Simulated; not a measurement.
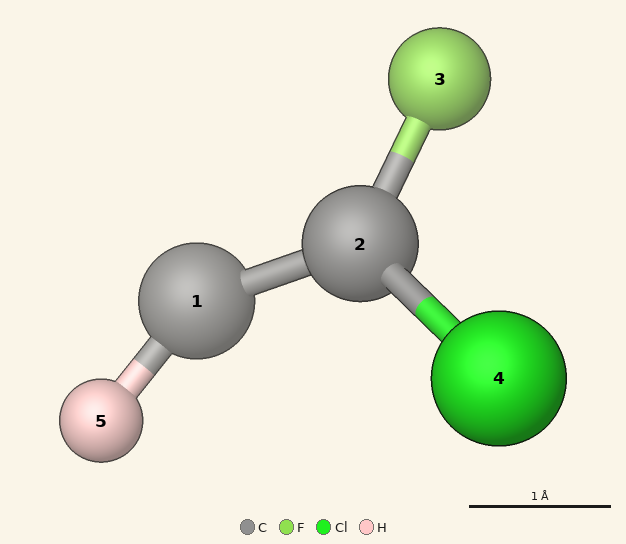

Orthographic view. Atoms fade into the background with distance from the viewer. Charge 0, doublet. The geometry was computed by an optimisation with PBE-D4/def2-SVP. No frequency run is at hand to confirm it as a minimum.

Write a Z-matrix (Å, degrees) in the order of the atom numbers, with these reference atoms: 2 to 1; 3 to 2, 1; 4 to 2, 1, 3; 5 to 1, 2, 3.

```
C  
C    1   1.319
F    2   1.332   1   124.8
Cl   2   1.750   1   123.1   3   180.0
H    1   1.091   2   140.9   3   180.0
```

The run behind this (5 atoms in its input) took 12 s of wall time on 2 threads of Arm Neoverse V2. The host was shared, so the time is rough. The program was a development build.
